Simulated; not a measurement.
## Single-point calculation, with input and output: CuI2 (part 1 of 3)

The run: single-point calculation of CuI2 (3 atoms in the cell). Method and program: DFT r2SCAN+U, scalar-relativistic, plane waves, PAW, Ueff = 3 eV on Cu atom 1 d, spin-polarised.

The structure was built on a prototype by a generator; it need not be a known phase. It belongs to a series of runs on one base structure; here: random orbitals: random, high filling. Figures and captions count atoms from 1; the log counts them from 0 in places.

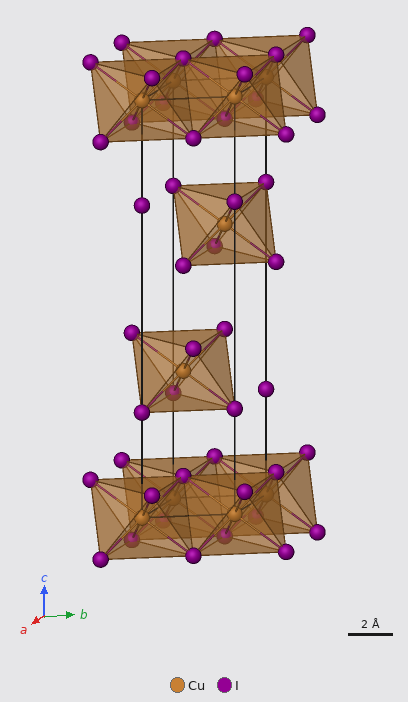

*The structure (polyhedral view of the cell 3 times as large as that of the calculation, set on its symmetry axes, seen slightly off an axis; polyhedra are completed across the faces of the cell). An atom can appear more than once, as a periodic image.*

## Input
```yaml
crystal:
  lattice:
    - [2.15248286, 1.24273656, 6.50776637]
    - [-2.15248286, 1.24273656, 6.50776637]
    - [0.0, -2.48547312, 6.50776637]
  atoms:
    - { symbol: Cu, position: [0.0, 0.0, 0.0], spin: 1.0 }
    - { symbol: I, position: [0.252, 0.252, 0.252] }
    - { symbol: I, position: [0.748, 0.748, 0.748] }
basis:
  ecutwfc: 500
  ecutrho_ratio: 4
kpoints:
  mp_grid: { grid: [5, 5, 5] }
hamiltonian:
  xc: r2scan
  hubbard:
    sites:
      - { site: 0, l: d, u_eff: 3.0, starting_ns: [{ spin: up, occupation_matrix: s0up }, { spin: down, occupation_matrix: s0down }] }
    occupation_matrices:
      s0up:
        matrix:
          - [0.97, 0.0, 0.0, 0.0, 0.0]
          - [0.0, 0.97, 0.0, 0.0, 0.0]
          - [0.0, 0.0, 0.97, 0.0, 0.0]
          - [0.0, 0.0, 0.0, 0.97, 0.0]
          - [0.0, 0.0, 0.0, 0.0, 0.97]
      s0down:
        matrix:
          - [0.82566, -0.11103, -0.25907, -0.18135, 0.06292]
          - [-0.11103, 0.88459, -0.19928, -0.1395, 0.0484]
          - [-0.25907, -0.19928, 0.50501, -0.32549, 0.11293]
          - [-0.18135, -0.1395, -0.32549, 0.74216, 0.07905]
          - [0.06292, 0.0484, 0.11293, 0.07905, 0.94258]
    ns_hold: { iters: 5 }
scf:
  occupations: { method: gaussian, width: 0.05 }
  lower_state_search: "off"
  max_iter: 150
output:
  forces: true
  stress: true
  eigenvalues: true
  populations: true
  hubbard: { sites: [{ site: 0, l: d }] }
  write_density: true
  write_potential: true
  elf: true
  volumetric_format: npy
magnetization:
  spin_polarized: true
```

Run as:
```bash
dft run input.yaml --threads 4 --pin off --max-ram 6144MiB --backend cpu --events-out ev --progress --plain --runs-dir out
```

## Log
```
Warning: crystal.symmetry: narrowed to the stabiliser of the occupation matrices — unitary ops 12 → 2; lowered by the specified shell (site 0, l: d); largest admitted image defect 4.4e-16, smallest excluded 4.0e-1 — at a splitting's scale: the group the occupation matrices' own texture admits
basis.fft_grid_basis auto: the FFT boxes are laid along the combinations [[1, -1, 0], [0, 1, 0], [0, -1, 1]] of the cell's own vectors, 4.305, 6.966 and 4.305 Å long. The dense box has 32×54×32 points. Along the cell's own vectors, as sized, it would have 54×54×54, 2.85 times as many. Of the 12 symmetry operations that the crystal satisfies within crystal.symmetry.tolerance (time reversal apart; of a slab, those that keep its plane) the dense box along the cell's own vectors carries 12, and the one as laid loses 8 of those. basis.fft_grid_basis: typed keeps the cell's own vectors: state it where this run's energies or levels are differenced outside the engine with another run's, or held beside a run that keeps those vectors. Those combinations have planes normal to reciprocal vector 3, as the cell's own vectors have. Each planar average written beside output.write_density, output.write_potential has a row for each plane of the box: 32. The volumetric files lie along those combinations, not along the cell's own vectors: a cube or XSF file states them, and fields.json those of NumPy files.
Cu: projections on atomic orbitals take those of the free atom [Ne] 3s2 3p6 3d10 4s1, of charge +0.00 (hamiltonian.pseudopotentials.projection_atoms); the dataset's partial waves leave at most 2.0e-6 of an orbital's norm unspanned inside its sphere
I: projections on atomic orbitals take those of the free atom [Kr] 4d10 5s2 5p5, of charge +0.00 (hamiltonian.pseudopotentials.projection_atoms); the dataset's partial waves leave at most 9.4e-6 of an orbital's norm unspanned inside its sphere
Engine: dft, x86_64-unknown-linux-gnu
Pseudopotentials: kind: paw
Pseudopotential: Cu, paw, valence charge 19, recommended cutoff 500 eV (meta_gga), Cu.paw
Pseudopotential: I, paw, valence charge 17, recommended cutoff 500 eV (meta_gga), I.paw
Functional definition: r2SCAN
  parameter k0 = 0.174
  parameter k1 = 0.065
  parameter a1 = 4.9479
  exchange = r2scan_x(k0 = k0, k1 = k1, a1 = a1)
  correlation = r2scan_c
Crystal: 3 atoms, lattice volume = 104.448 Å³
Basis set: ecut = 500 eV, 2633 PW (Γ), FFT grids on a1−a2, a2, −a2+a3, exchange–correlation on 128×216×128 points (64 copies of the dense FFT grid, shifted against one another)
Bands: 33, of which v1, the nominal top of the filled ones, is band 27 counted from 1 (26 counted from 0)
Symmetry: 2 space group operations
k-points: 63 of 125
Non-local potential: Cu, projectors of the file, l = 0: 3, l = 1: 2, l = 2: 3, l = 3: 1
Non-local potential: I, projectors of the file, l = 0: 2, l = 1: 2, l = 2: 2, l = 3: 2
PAW form: soft (Blöchl's): semilocal exchange-correlation on the pseudo side does not see the compensation charge
PAW frozen core: Cu, regenerated for the run's functional (the file was generated under x = pbe(κ = 0.804, μ = 0.2195149727645171), c = pbe(β = 0.06672455060314922))
PAW frozen core: I, regenerated for the run's functional (the file was generated under x = pbe(κ = 0.804, μ = 0.2195149727645171), c = pbe(β = 0.06672455060314922))
PAW one-centre angular grid: Cu, 590 points (default); XC on 160 Gauss nodes
PAW one-centre angular grid: I, 590 points (default); XC on 160 Gauss nodes
Initial density: superposition of atomic densities (chi_scale 0.1, normalization cell, long waves kept (reshape's long-wave potential 0.07 eV rms))
Starting moments: Σ|m| = 1 μB on 1 of 3 sites
Initial wavefunctions: pseudopotential atomic-orbital guess
Functional: x = r2scan, c = r2scan; τ floored in thin density (d = 2e-4 eV/Å³)
iter 1 solved again at ethr=2.20e-3 eV; its pass at ethr=3.10e-3 eV (dr2=1.17e0 eV) is discarded
```

The run behind this (3 atoms in its input) took 16 s on 4 threads of AMD EPYC 9R45 (Zen 5), with a peak memory of 1.1 GiB. The host was shared, and the program was a development build.
